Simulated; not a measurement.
## WH7ClO5: molecular dynamics (part 1 of 4)

The run: molecular dynamics of WH7ClO5. Method and program: RHF/def2-SVP.

It belongs to a series of runs on one base structure; here: dynamics from the highest image of the converged band. Figures and captions count atoms from 1; the log counts them from 0 in places.

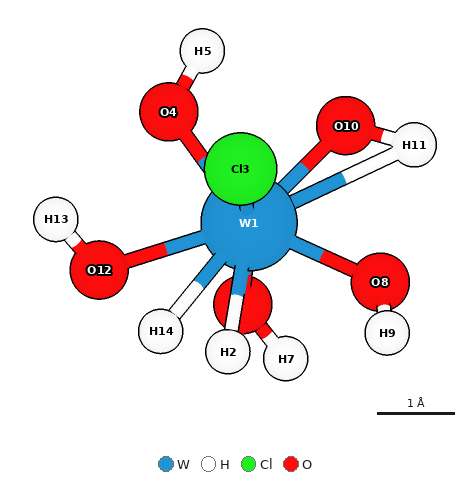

**Figure 1.** The starting structure (ball-and-stick view, seen at a tilt; atoms are numbered from 1 in the order of the input). Sticks mark near contacts.

Input file:
```yaml
crystal:
  periodic: [false, false, false]
  atoms:
    - { symbol: W, position_ang: [0.178733, 0.373499, 0.065356] }
    - { symbol: H, position_ang: [0.653167, -0.673385, 1.650271] }
    - { symbol: Cl, position_ang: [2.539909, 0.091249, -0.203024] }
    - { symbol: O, position_ang: [0.277621, 2.172302, -0.478761] }
    - { symbol: H, position_ang: [0.168934, 2.369751, -1.399952] }
    - { symbol: O, position_ang: [-1.511072, 0.336312, 0.814026] }
    - { symbol: H, position_ang: [-2.085518, -0.393939, 0.996276] }
    - { symbol: O, position_ang: [0.019365, -1.519864, -0.343002] }
    - { symbol: H, position_ang: [0.43885, -2.181381, 0.184899] }
    - { symbol: O, position_ang: [-0.295485, 0.321265, -1.771609] }
    - { symbol: H, position_ang: [-0.397737, -0.559101, -2.112279] }
    - { symbol: O, position_ang: [0.689697, 1.426562, 1.790409] }
    - { symbol: H, position_ang: [1.335095, 2.109059, 1.655953] }
    - { symbol: H, position_ang: [0.842943, 0.169973, 1.978738] }
basis:
  gaussian: { orbitals: def2-SVP }
hamiltonian:
  xc: hf
md:
  timestep: 0.5
  n_steps: 200
  ensemble: nve
  temperature: 100.0
  initial_velocities: maxwell_boltzmann
  seed: 6910
```

Machine: 4 threads of Arm Neoverse V2, 24 GiB of memory available, shared host.

Command:
```bash
dft run input.yaml --threads 4 --pin off --max-ram 5120MiB --backend cpu --events-out ev --progress --plain --runs-dir out
```

What the program printed:
```
Engine: dft, aarch64-unknown-linux-gnu
Functional definition: HF
  exchange = exact_x
  correlation = 0
1611 factors; integrals over basis functions are off by at most 3.4e-4 eV
mean field evaluation 1: about -24582.1230 eV, gradient 8.2e1 eV
mean field evaluation 2: about -24582.4161 eV, gradient 8.2e1 eV
mean field evaluation 4: about -24594.8344 eV, gradient 9.4e0 eV
mean field evaluation 8: about -24595.0745 eV, gradient 8.9e-1 eV
mean field -24595.07759165 eV, -903.8524303509 hartree, gradient 6.4e-5 eV, S^2 0.000000; 0 other end points of the search recorded, 0 dependent functions left out
the calculation of the forces begins
reference -24595.07759165 eV, -903.8524303509 hartree; 39, 39 occupied and 116, 116 virtual orbitals, 1611 factors
md step     0: t =     0.00 fs  T =   100.0 K  F+E_penalty+E_count = -24595.07759165 eV  E_kin = 0.155112 eV  conserved = -24594.92247965 eV  (45 SCF iters)
these checks for a lower state are left out or cut short: starts, cluster_reference, orbital_swaps, neighbouring_geometries, increment
1611 factors; integrals over basis functions are off by at most 3.4e-4 eV
mean field evaluation 16: about -24594.5955 eV, gradient 1.5e-2 eV
mean field -24595.07502974 eV, -903.8523362024 hartree, gradient 1.8e-5 eV, S^2 0.000000; 0 other end points of the search recorded, 0 dependent functions left out
the calculation of the forces begins
reference -24595.07502974 eV, -903.8523362024 hartree; 39, 39 occupied and 116, 116 virtual orbitals, 1611 factors
md step     1: t =     0.50 fs  T =    98.4 K  F+E_penalty+E_count = -24595.07502974 eV  E_kin = 0.152625 eV  conserved = -24594.92240488 eV  (45 SCF iters)
[... from here on the SCF iterations and repeated set-up lines of each step are left out, up to the last step ...]
md step     2: t =     1.00 fs  T =    94.0 K  F+E_penalty+E_count = -24595.06798701 eV  E_kin = 0.145763 eV  conserved = -24594.92222442 eV  (45 SCF iters)
md step     3: t =     1.50 fs  T =    88.5 K  F+E_penalty+E_count = -24595.05924123 eV  E_kin = 0.137201 eV  conserved = -24594.92204021 eV  (45 SCF iters)
md step     4: t =     2.00 fs  T =    83.6 K  F+E_penalty+E_count = -24595.05163506 eV  E_kin = 0.129684 eV  conserved = -24594.92195140 eV  (45 SCF iters)
md step     5: t =     2.50 fs  T =    80.3 K  F+E_penalty+E_count = -24595.04655333 eV  E_kin = 0.124556 eV  conserved = -24594.92199743 eV  (45 SCF iters)
md step     6: t =     3.00 fs  T =    78.1 K  F+E_penalty+E_count = -24595.04330795 eV  E_kin = 0.121169 eV  conserved = -24594.92213898 eV  (45 SCF iters)
md step     7: t =     3.50 fs  T =    75.7 K  F+E_penalty+E_count = -24595.03973989 eV  E_kin = 0.117457 eV  conserved = -24594.92228242 eV  (44 SCF iters)
md step     8: t =     4.00 fs  T =    71.8 K  F+E_penalty+E_count = -24595.03365987 eV  E_kin = 0.111326 eV  conserved = -24594.92233396 eV  (44 SCF iters)
md step     9: t =     4.50 fs  T =    65.8 K  F+E_penalty+E_count = -24595.02429918 eV  E_kin = 0.102048 eV  conserved = -24594.92225162 eV  (44 SCF iters)
md step    10: t =     5.00 fs  T =    58.6 K  F+E_penalty+E_count = -24595.01295252 eV  E_kin = 0.090881 eV  conserved = -24594.92207192 eV  (44 SCF iters)
md step    11: t =     5.50 fs  T =    51.9 K  F+E_penalty+E_count = -24595.00240016 eV  E_kin = 0.080505 eV  conserved = -24594.92189556 eV  (43 SCF iters)
md step    12: t =     6.00 fs  T =    47.4 K  F+E_penalty+E_count = -24594.99535429 eV  E_kin = 0.073525 eV  conserved = -24594.92182969 eV  (44 SCF iters)
md step    13: t =     6.50 fs  T =    45.7 K  F+E_penalty+E_count = -24594.99282328 eV  E_kin = 0.070906 eV  conserved = -24594.92191774 eV  (44 SCF iters)
md step    14: t =     7.00 fs  T =    46.0 K  F+E_penalty+E_count = -24594.99345544 eV  E_kin = 0.071348 eV  conserved = -24594.92210748 eV  (43 SCF iters)
md step    15: t =     7.50 fs  T =    46.4 K  F+E_penalty+E_count = -24594.99433436 eV  E_kin = 0.072049 eV  conserved = -24594.92228529 eV  (43 SCF iters)
md step    16: t =     8.00 fs  T =    45.4 K  F+E_penalty+E_count = -24594.99271369 eV  E_kin = 0.070364 eV  conserved = -24594.92234951 eV  (43 SCF iters)
md step    17: t =     8.50 fs  T =    42.1 K  F+E_penalty+E_count = -24594.98758947 eV  E_kin = 0.065321 eV  conserved = -24594.92226828 eV  (44 SCF iters)
md step    18: t =     9.00 fs  T =    37.5 K  F+E_penalty+E_count = -24594.98020601 eV  E_kin = 0.058115 eV  conserved = -24594.92209123 eV  (44 SCF iters)
md step    19: t =     9.50 fs  T =    33.1 K  F+E_penalty+E_count = -24594.97328529 eV  E_kin = 0.051365 eV  conserved = -24594.92192048 eV  (44 SCF iters)
md step    20: t =    10.00 fs  T =    30.7 K  F+E_penalty+E_count = -24594.96945758 eV  E_kin = 0.047606 eV  conserved = -24594.92185154 eV  (72 SCF iters)
md step    21: t =    10.50 fs  T =    30.9 K  F+E_penalty+E_count = -24594.96978568 eV  E_kin = 0.047865 eV  conserved = -24594.92192065 eV  (43 SCF iters)
md step    22: t =    11.00 fs  T =    33.0 K  F+E_penalty+E_count = -24594.97320708 eV  E_kin = 0.051123 eV  conserved = -24594.92208409 eV  (44 SCF iters)
md step    23: t =    11.50 fs  T =    35.4 K  F+E_penalty+E_count = -24594.97720822 eV  E_kin = 0.054964 eV  conserved = -24594.92224408 eV  (44 SCF iters)
md step    24: t =    12.00 fs  T =    36.8 K  F+E_penalty+E_count = -24594.97933665 eV  E_kin = 0.057032 eV  conserved = -24594.92230421 eV  (44 SCF iters)
md step    25: t =    12.50 fs  T =    36.4 K  F+E_penalty+E_count = -24594.97868650 eV  E_kin = 0.056462 eV  conserved = -24594.92222493 eV  (43 SCF iters)
md step    26: t =    13.00 fs  T =    35.1 K  F+E_penalty+E_count = -24594.97649924 eV  E_kin = 0.054450 eV  conserved = -24594.92204924 eV  (44 SCF iters)
md step    27: t =    13.50 fs  T =    34.6 K  F+E_penalty+E_count = -24594.97548684 eV  E_kin = 0.053604 eV  conserved = -24594.92188314 eV  (45 SCF iters)
md step    28: t =    14.00 fs  T =    36.3 K  F+E_penalty+E_count = -24594.97820239 eV  E_kin = 0.056371 eV  conserved = -24594.92183189 eV  (44 SCF iters)
md step    29: t =    14.50 fs  T =    40.9 K  F+E_penalty+E_count = -24594.98542750 eV  E_kin = 0.063496 eV  conserved = -24594.92193193 eV  (45 SCF iters)
md step    30: t =    15.00 fs  T =    47.4 K  F+E_penalty+E_count = -24594.99562061 eV  E_kin = 0.073496 eV  conserved = -24594.92212455 eV  (45 SCF iters)
md step    31: t =    15.50 fs  T =    53.8 K  F+E_penalty+E_count = -24595.00580657 eV  E_kin = 0.083510 eV  conserved = -24594.92229638 eV  (44 SCF iters)
md step    32: t =    16.00 fs  T =    58.6 K  F+E_penalty+E_count = -24595.01331399 eV  E_kin = 0.090963 eV  conserved = -24594.92235091 eV  (44 SCF iters)
md step    33: t =    16.50 fs  T =    61.3 K  F+E_penalty+E_count = -24595.01727446 eV  E_kin = 0.095014 eV  conserved = -24594.92226069 eV  (45 SCF iters)
md step    34: t =    17.00 fs  T =    62.5 K  F+E_penalty+E_count = -24595.01905686 eV  E_kin = 0.096980 eV  conserved = -24594.92207722 eV  (45 SCF iters)
md step    35: t =    17.50 fs  T =    64.2 K  F+E_penalty+E_count = -24595.02147664 eV  E_kin = 0.099576 eV  conserved = -24594.92190114 eV  (45 SCF iters)
md step    36: t =    18.00 fs  T =    68.0 K  F+E_penalty+E_count = -24595.02725571 eV  E_kin = 0.105430 eV  conserved = -24594.92182546 eV  (45 SCF iters)
md step    37: t =    18.50 fs  T =    74.6 K  F+E_penalty+E_count = -24595.03758542 eV  E_kin = 0.115700 eV  conserved = -24594.92188555 eV  (45 SCF iters)
md step    38: t =    19.00 fs  T =    83.5 K  F+E_penalty+E_count = -24595.05158486 eV  E_kin = 0.129545 eV  conserved = -24594.92203964 eV  (45 SCF iters)
md step    39: t =    19.50 fs  T =    93.3 K  F+E_penalty+E_count = -24595.06695812 eV  E_kin = 0.144765 eV  conserved = -24594.92219302 eV  (45 SCF iters)
md step    40: t =    20.00 fs  T =   102.6 K  F+E_penalty+E_count = -24595.08146126 eV  E_kin = 0.159207 eV  conserved = -24594.92225468 eV  (45 SCF iters)
md step    41: t =    20.50 fs  T =   111.0 K  F+E_penalty+E_count = -24595.09431585 eV  E_kin = 0.172127 eV  conserved = -24594.92218931 eV  (45 SCF iters)
md step    42: t =    21.00 fs  T =   119.1 K  F+E_penalty+E_count = -24595.10675505 eV  E_kin = 0.184717 eV  conserved = -24594.92203834 eV  (45 SCF iters)
md step    43: t =    21.50 fs  T =   128.6 K  F+E_penalty+E_count = -24595.12138793 eV  E_kin = 0.199495 eV  conserved = -24594.92189279 eV  (45 SCF iters)
md step    44: t =    22.00 fs  T =   141.2 K  F+E_penalty+E_count = -24595.14078187 eV  E_kin = 0.218946 eV  conserved = -24594.92183569 eV  (45 SCF iters)
md step    45: t =    22.50 fs  T =   157.5 K  F+E_penalty+E_count = -24595.16615207 eV  E_kin = 0.244262 eV  conserved = -24594.92189049 eV  (45 SCF iters)
md step    46: t =    23.00 fs  T =   177.2 K  F+E_penalty+E_count = -24595.19694050 eV  E_kin = 0.274923 eV  conserved = -24594.92201776 eV  (45 SCF iters)
md step    47: t =    23.50 fs  T =   199.3 K  F+E_penalty+E_count = -24595.23136323 eV  E_kin = 0.309209 eV  conserved = -24594.92215424 eV  (45 SCF iters)
md step    48: t =    24.00 fs  T =   222.5 K  F+E_penalty+E_count = -24595.26737218 eV  E_kin = 0.345122 eV  conserved = -24594.92225059 eV  (45 SCF iters)
md step    49: t =    24.50 fs  T =   245.7 K  F+E_penalty+E_count = -24595.30346764 eV  E_kin = 0.381188 eV  conserved = -24594.92227997 eV  (45 SCF iters)
md step    50: t =    25.00 fs  T =   268.8 K  F+E_penalty+E_count = -24595.33916248 eV  E_kin = 0.416923 eV  conserved = -24594.92223936 eV  (45 SCF iters)
md step    51: t =    25.50 fs  T =   292.0 K  F+E_penalty+E_count = -24595.37503011 eV  E_kin = 0.452870 eV  conserved = -24594.92215969 eV  (45 SCF iters)
md step    52: t =    26.00 fs  T =   316.0 K  F+E_penalty+E_count = -24595.41222320 eV  E_kin = 0.490124 eV  conserved = -24594.92209881 eV  (45 SCF iters)
md step    53: t =    26.50 fs  T =   341.4 K  F+E_penalty+E_count = -24595.45159655 eV  E_kin = 0.529490 eV  conserved = -24594.92210688 eV  (72 SCF iters)
md step    54: t =    27.00 fs  T =   368.0 K  F+E_penalty+E_count = -24595.49295996 eV  E_kin = 0.570770 eV  conserved = -24594.92218988 eV  (45 SCF iters)
md step    55: t =    27.50 fs  T =   395.0 K  F+E_penalty+E_count = -24595.53500098 eV  E_kin = 0.612696 eV  conserved = -24594.92230491 eV  (45 SCF iters)
md step    56: t =    28.00 fs  T =   421.3 K  F+E_penalty+E_count = -24595.57594044 eV  E_kin = 0.653550 eV  conserved = -24594.92239038 eV  (45 SCF iters)
md step    57: t =    28.50 fs  T =   446.2 K  F+E_penalty+E_count = -24595.61447629 eV  E_kin = 0.692073 eV  conserved = -24594.92240321 eV  (45 SCF iters)
md step    58: t =    29.00 fs  T =   469.4 K  F+E_penalty+E_count = -24595.65045553 eV  E_kin = 0.728120 eV  conserved = -24594.92233583 eV  (45 SCF iters)
md step    59: t =    29.50 fs  T =   491.8 K  F+E_penalty+E_count = -24595.68497841 eV  E_kin = 0.762763 eV  conserved = -24594.92221510 eV  (45 SCF iters)
md step    60: t =    30.00 fs  T =   514.4 K  F+E_penalty+E_count = -24595.71995514 eV  E_kin = 0.797862 eV  conserved = -24594.92209317 eV  (45 SCF iters)
md step    61: t =    30.50 fs  T =   538.5 K  F+E_penalty+E_count = -24595.75726568 eV  E_kin = 0.835230 eV  conserved = -24594.92203602 eV  (45 SCF iters)
md step    62: t =    31.00 fs  T =   564.5 K  F+E_penalty+E_count = -24595.79770667 eV  E_kin = 0.875606 eV  conserved = -24594.92210107 eV  (46 SCF iters)
md step    63: t =    31.50 fs  T =   591.8 K  F+E_penalty+E_count = -24595.84016403 eV  E_kin = 0.917886 eV  conserved = -24594.92227758 eV  (46 SCF iters)
md step    64: t =    32.00 fs  T =   618.5 K  F+E_penalty+E_count = -24595.88186221 eV  E_kin = 0.959407 eV  conserved = -24594.92245563 eV  (45 SCF iters)
md step    65: t =    32.50 fs  T =   643.1 K  F+E_penalty+E_count = -24595.92006323 eV  E_kin = 0.997568 eV  conserved = -24594.92249498 eV  (45 SCF iters)
md step    66: t =    33.00 fs  T =   665.2 K  F+E_penalty+E_count = -24595.95415521 eV  E_kin = 1.031806 eV  conserved = -24594.92234934 eV  (45 SCF iters)
md step    67: t =    33.50 fs  T =   686.1 K  F+E_penalty+E_count = -24595.98634507 eV  E_kin = 1.064235 eV  conserved = -24594.92211011 eV  (45 SCF iters)
md step    68: t =    34.00 fs  T =   708.1 K  F+E_penalty+E_count = -24596.02028198 eV  E_kin = 1.098345 eV  conserved = -24594.92193721 eV  (44 SCF iters)
md step    69: t =    34.50 fs  T =   732.8 K  F+E_penalty+E_count = -24596.05862662 eV  E_kin = 1.136681 eV  conserved = -24594.92194543 eV  (45 SCF iters)
md step    70: t =    35.00 fs  T =   760.2 K  F+E_penalty+E_count = -24596.10126437 eV  E_kin = 1.179126 eV  conserved = -24594.92213807 eV  (44 SCF iters)
md step    71: t =    35.50 fs  T =   788.4 K  F+E_penalty+E_count = -24596.14523894 eV  E_kin = 1.222829 eV  conserved = -24594.92240949 eV  (44 SCF iters)
md step    72: t =    36.00 fs  T =   814.7 K  F+E_penalty+E_count = -24596.18637497 eV  E_kin = 1.263769 eV  conserved = -24594.92260575 eV  (44 SCF iters)
md step    73: t =    36.50 fs  T =   837.5 K  F+E_penalty+E_count = -24596.22166361 eV  E_kin = 1.299056 eV  conserved = -24594.92260721 eV  (44 SCF iters)
md step    74: t =    37.00 fs  T =   856.6 K  F+E_penalty+E_count = -24596.25111093 eV  E_kin = 1.328709 eV  conserved = -24594.92240144 eV  (44 SCF iters)
md step    75: t =    37.50 fs  T =   874.1 K  F+E_penalty+E_count = -24596.27788102 eV  E_kin = 1.355763 eV  conserved = -24594.92211800 eV  (45 SCF iters)
md step    76: t =    38.00 fs  T =   892.5 K  F+E_penalty+E_count = -24596.30628219 eV  E_kin = 1.384315 eV  conserved = -24594.92196721 eV  (44 SCF iters)
md step    77: t =    38.50 fs  T =   913.2 K  F+E_penalty+E_count = -24596.33858760 eV  E_kin = 1.416500 eV  conserved = -24594.92208787 eV  (45 SCF iters)
md step    78: t =    39.00 fs  T =   935.2 K  F+E_penalty+E_count = -24596.37298640 eV  E_kin = 1.450568 eV  conserved = -24594.92241844 eV  (45 SCF iters)
md step    79: t =    39.50 fs  T =   955.3 K  F+E_penalty+E_count = -24596.40451305 eV  E_kin = 1.481774 eV  conserved = -24594.92273859 eV  (44 SCF iters)
md step    80: t =    40.00 fs  T =   970.6 K  F+E_penalty+E_count = -24596.42835053 eV  E_kin = 1.505505 eV  conserved = -24594.92284599 eV  (44 SCF iters)
md step    81: t =    40.50 fs  T =   980.1 K  F+E_penalty+E_count = -24596.44290474 eV  E_kin = 1.520208 eV  conserved = -24594.92269680 eV  (44 SCF iters)
md step    82: t =    41.00 fs  T =   985.2 K  F+E_penalty+E_count = -24596.45052297 eV  E_kin = 1.528115 eV  conserved = -24594.92240792 eV  (44 SCF iters)
md step    83: t =    41.50 fs  T =   988.7 K  F+E_penalty+E_count = -24596.45573704 eV  E_kin = 1.533574 eV  conserved = -24594.92216258 eV  (45 SCF iters)
md step    84: t =    42.00 fs  T =   993.0 K  F+E_penalty+E_count = -24596.46240454 eV  E_kin = 1.540295 eV  conserved = -24594.92210963 eV  (44 SCF iters)
md step    85: t =    42.50 fs  T =   998.7 K  F+E_penalty+E_count = -24596.47139351 eV  E_kin = 1.549108 eV  conserved = -24594.92228565 eV  (45 SCF iters)
md step    86: t =    43.00 fs  T =  1004.1 K  F+E_penalty+E_count = -24596.48002024 eV  E_kin = 1.557429 eV  conserved = -24594.92259101 eV  (76 SCF iters)
md step    87: t =    43.50 fs  T =  1006.2 K  F+E_penalty+E_count = -24596.48358947 eV  E_kin = 1.560750 eV  conserved = -24594.92283900 eV  (45 SCF iters)
md step    88: t =    44.00 fs  T =  1002.8 K  F+E_penalty+E_count = -24596.47830384 eV  E_kin = 1.555445 eV  conserved = -24594.92285863 eV  (45 SCF iters)
md step    89: t =    44.50 fs  T =   993.7 K  F+E_penalty+E_count = -24596.46390133 eV  E_kin = 1.541292 eV  conserved = -24594.92260942 eV  (45 SCF iters)
md step    90: t =    45.00 fs  T =   981.2 K  F+E_penalty+E_count = -24596.44420790 eV  E_kin = 1.521968 eV  conserved = -24594.92223980 eV  (45 SCF iters)
md step    91: t =    45.50 fs  T =   968.9 K  F+E_penalty+E_count = -24596.42486874 eV  E_kin = 1.502875 eV  conserved = -24594.92199364 eV  (45 SCF iters)
md step    92: t =    46.00 fs  T =   959.1 K  F+E_penalty+E_count = -24596.40969569 eV  E_kin = 1.487678 eV  conserved = -24594.92201745 eV  (45 SCF iters)
md step    93: t =    46.50 fs  T =   951.7 K  F+E_penalty+E_count = -24596.39846691 eV  E_kin = 1.476221 eV  conserved = -24594.92224626 eV  (46 SCF iters)
md step    94: t =    47.00 fs  T =   944.7 K  F+E_penalty+E_count = -24596.38786915 eV  E_kin = 1.465394 eV  conserved = -24594.92247470 eV  (46 SCF iters)
md step    95: t =    47.50 fs  T =   936.1 K  F+E_penalty+E_count = -24596.37454668 eV  E_kin = 1.452016 eV  conserved = -24594.92253026 eV  (46 SCF iters)
md step    96: t =    48.00 fs  T =   925.4 K  F+E_penalty+E_count = -24596.35775362 eV  E_kin = 1.435380 eV  conserved = -24594.92237337 eV  (46 SCF iters)
md step    97: t =    48.50 fs  T =   914.1 K  F+E_penalty+E_count = -24596.34001832 eV  E_kin = 1.417932 eV  conserved = -24594.92208624 eV  (46 SCF iters)
md step    98: t =    49.00 fs  T =   905.2 K  F+E_penalty+E_count = -24596.32588219 eV  E_kin = 1.404072 eV  conserved = -24594.92180995 eV  (46 SCF iters)
md step    99: t =    49.50 fs  T =   901.3 K  F+E_penalty+E_count = -24596.31968801 eV  E_kin = 1.398014 eV  conserved = -24594.92167417 eV  (45 SCF iters)
md step   100: t =    50.00 fs  T =   903.7 K  F+E_penalty+E_count = -24596.32354087 eV  E_kin = 1.401801 eV  conserved = -24594.92173950 eV  (44 SCF iters)
md step   101: t =    50.50 fs  T =   911.9 K  F+E_penalty+E_count = -24596.33638898 eV  E_kin = 1.414432 eV  conserved = -24594.92195738 eV  (46 SCF iters)
md step   102: t =    51.00 fs  T =   923.6 K  F+E_penalty+E_count = -24596.35480073 eV  E_kin = 1.432614 eV  conserved = -24594.92218702 eV  (45 SCF iters)
md step   103: t =    51.50 fs  T =   936.7 K  F+E_penalty+E_count = -24596.37516182 eV  E_kin = 1.452886 eV  conserved = -24594.92227552 eV  (44 SCF iters)
md step   104: t =    52.00 fs  T =   950.2 K  F+E_penalty+E_count = -24596.39598249 eV  E_kin = 1.473806 eV  conserved = -24594.92217625 eV  (44 SCF iters)
md step   105: t =    52.50 fs  T =   964.9 K  F+E_penalty+E_count = -24596.41859592 eV  E_kin = 1.496602 eV  conserved = -24594.92199385 eV  (44 SCF iters)
```

Time and hardware: the run behind this (14 atoms in its input) took 5.9 min on 4 threads of Arm Neoverse V2. The machine was shared with other jobs. The program was a development build.
